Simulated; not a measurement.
**CH6SSi: density, localisation and related maps**

Input

```
crystal:
  periodic: [false, false, false]
  atoms:
    - {symbol: C, position_ang: [-0.886098, 0.135771, -0.007262]}
    - {symbol: S, position_ang: [0.579090, -0.095318, 1.112079]}
    - {symbol: Si, position_ang: [0.969086, -2.195067, 0.754934]}
    - {symbol: H, position_ang: [-1.731706, -0.508195, 0.301553]}
    - {symbol: H, position_ang: [-0.621114, -0.070905, -1.061852]}
    - {symbol: H, position_ang: [-1.187759, 1.195214, 0.086769]}
    - {symbol: H, position_ang: [1.280971, -2.462905, -0.690766]}
    - {symbol: H, position_ang: [2.151258, -2.542078, 1.605598]}
    - {symbol: H, position_ang: [-0.206424, -3.050318, 1.136766]}
basis:
  gaussian: {orbitals: def2-TZVPD}
output: {forces: true, orbitals: {seedname: orbitals}}
hamiltonian: {xc: pbe0}
```

Launched as:

```sh
dft run input.yaml --threads 1 --pin off --max-ram 2610MiB --events-out events.jsonl --progress --plain --runs-dir runs
```

Geometry: BLYP-D3(BJ)/def2-SVP.

Theory: isolated molecule in a Gaussian basis; Kohn-Sham density functional theory, functional PBE0.

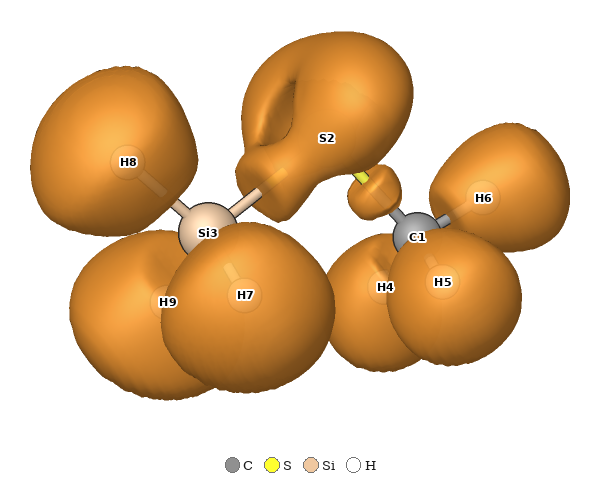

Figure 1. Isosurface of the ELF at 0.8 (orange), seen at a tilt. Only the valence region is drawn (cores and ρ < 0.01 e/Å³ removed).

### Identify the bonds, lone pairs and shells in this picture.

The ELF exceeds this value in one region between bonded C–S atoms (shared pairs), six regions around hydrogen nuclei and one region on S in which the atom's valence shell and bonds are merged.


C–S (1.86 Å): the ELF peaks at about 0.90 between the atoms (a covalent bond). Si–S (2.17 Å): the ELF peaks at about 0.90 between the atoms, as expected for a shared electron pair.

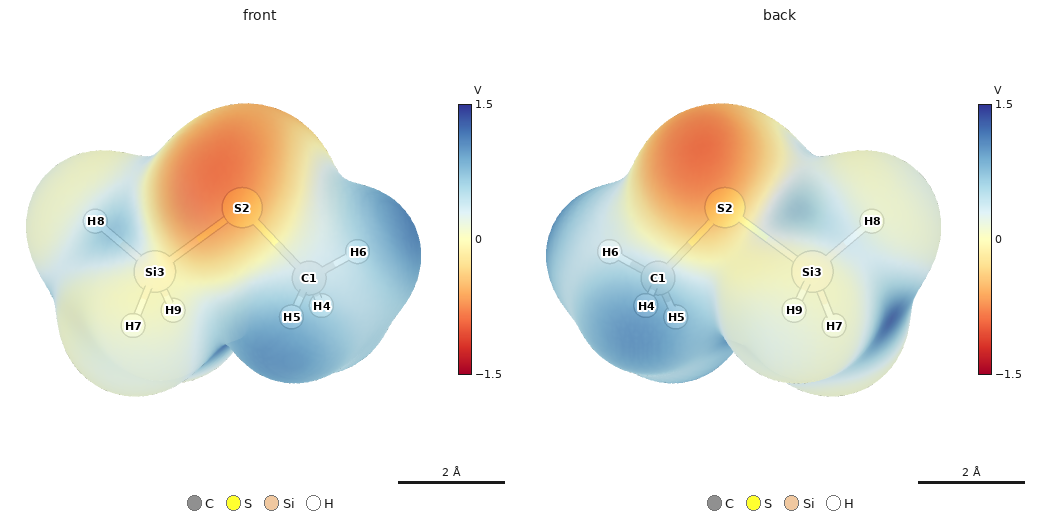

Figure 2. The molecular electrostatic potential painted on the density surface at 0.002 e/bohr³, seen from the front and from behind; the colour scale runs from red (negative) to blue (positive).

### Where is the surface potential most negative and most positive?

The most negative region (about −0.9 V) lies over S2, the most positive (about +1.1 V) over Si3.

### How polar is the molecule by this calculation?

Its dipole moment is 1.47 D.

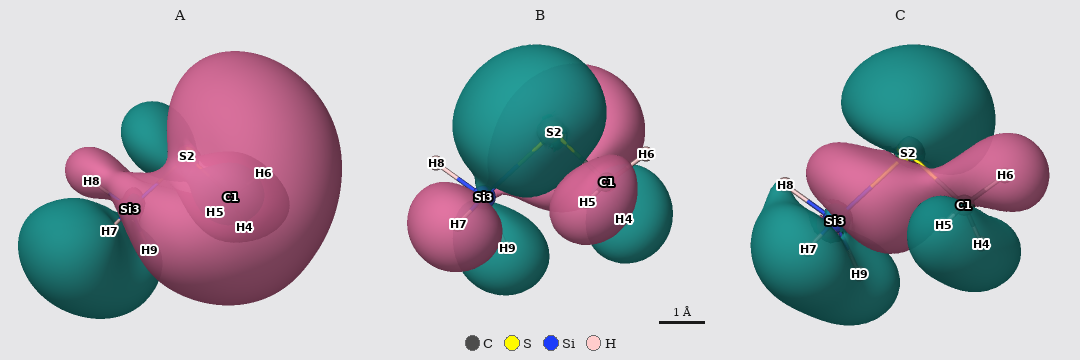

Figure 3. Three frontier orbitals at ±0.04 Å⁻³ᐟ² (teal and pink are the two phases), in no order.

### Which picture is the HOMO−1, the HOMO and the LUMO?

C is the HOMO−1 (−8.71 eV). It lies mainly on S2 (about 60 %), Si3 (about 20 %) and C1 (about 10 %). B is the HOMO (−6.98 eV). Its weight (Hirshfeld) is mainly on S2 (about 75 %); largely a lone pair of S2. A is the LUMO (−0.23 eV). By Hirshfeld shares it lies mainly on Si3 (about 25 %), S2 (about 25 %), H6 (about 10 %), C1 (about 10 %), H4 (about 5 %) and H5 (about 5 %).

### What is the HOMO–LUMO gap?

6.75 eV between the orbital energies.

Cost: the run behind this (9 atoms in its input) took 5.1 s of wall time on one thread of Intel Xeon 6975P-C (Granite Rapids). The host was shared, and the program was a development build.
